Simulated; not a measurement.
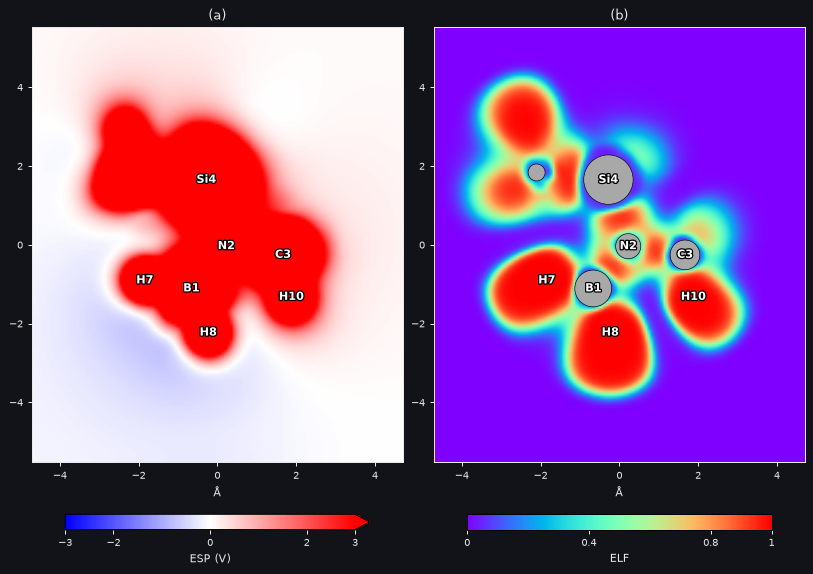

The picture shows: C$_{3}$H$_{12}$BNSi (SMILES BN(C)[SiH](C)C). (a) molecular electrostatic potential; (b) electron localisation function on the plane of atoms N2, B1 and H7. Grey discs cover the atomic cores in the ELF map.

Geometry: PBE0-D4/def2-TZVP.

These are results of RKS PBE0-D4/def2-TZVPP, not measurements.

Input file:

```
crystal:
  periodic: [false, false, false]
  atoms:
    - {symbol: B, position_ang: [-0.973092, -0.066783, 1.856600]}
    - {symbol: N, position_ang: [-0.031222, -0.504254, 0.928429]}
    - {symbol: C, position_ang: [1.103063, -1.323492, 1.339630]}
    - {symbol: Si, position_ang: [-0.092404, -0.114521, -0.790475]}
    - {symbol: C, position_ang: [1.343096, 0.994622, -1.235960]}
    - {symbol: C, position_ang: [-1.713080, 0.663763, -1.265919]}
    - {symbol: H, position_ang: [-1.892892, 0.611642, 1.499566]}
    - {symbol: H, position_ang: [-0.851079, -0.375532, 3.010587]}
    - {symbol: H, position_ang: [2.052586, -0.805417, 1.171459]}
    - {symbol: H, position_ang: [1.025992, -1.556084, 2.402007]}
    - {symbol: H, position_ang: [1.133039, -2.262768, 0.778170]}
    - {symbol: H, position_ang: [0.077093, -1.413324, -1.507865]}
    - {symbol: H, position_ang: [1.269084, 1.951683, -0.712762]}
    - {symbol: H, position_ang: [2.303045, 0.540824, -0.979444]}
    - {symbol: H, position_ang: [1.350269, 1.195831, -2.310638]}
    - {symbol: H, position_ang: [-1.847599, 1.638509, -0.793032]}
    - {symbol: H, position_ang: [-2.558466, 0.031798, -0.987976]}
    - {symbol: H, position_ang: [-1.735134, 0.805002, -2.350379]}
basis:
  gaussian: {orbitals: def2-TZVPP}
hamiltonian: {xc: pbe0, dispersion: d4}
output: {orbitals: {seedname: orbitals}}
```

Command:

```sh
dft run in.yaml --threads 4 --pin off --events-out ev --progress --plain --max-ram 11315MiB
```

Interpret the plot.

Answer. Atoms in the plane: B, N, C, Si and H. B–N (1.39 Å): the ELF peaks at about 0.90 between the atoms, as expected for a short, strongly polar bond. C–N (1.46 Å): the ELF peaks at about 0.90 between the atoms: a shared electron pair. Si–N (1.76 Å): the ELF peaks at about 0.95 between the atoms, as expected for a shared but strongly polarised pair. C–H (1.09 Å): the ELF climbs to about 1 towards the hydrogen, as it does in any bond to H: an ordinary covalent bond to hydrogen. B–H (1.20 Å): the ELF climbs to about 1 towards the hydrogen: a covalent bond by its length. Outside the dense part of the molecule the potential is most negative (−0.7 V) near H8.

The PBE0-D4/def2-TZVPP single point behind this (18 atoms in its input) took 6 s of wall time on 4 threads of Arm Neoverse V2. The host was shared, so the time is rough. The program was a development build.
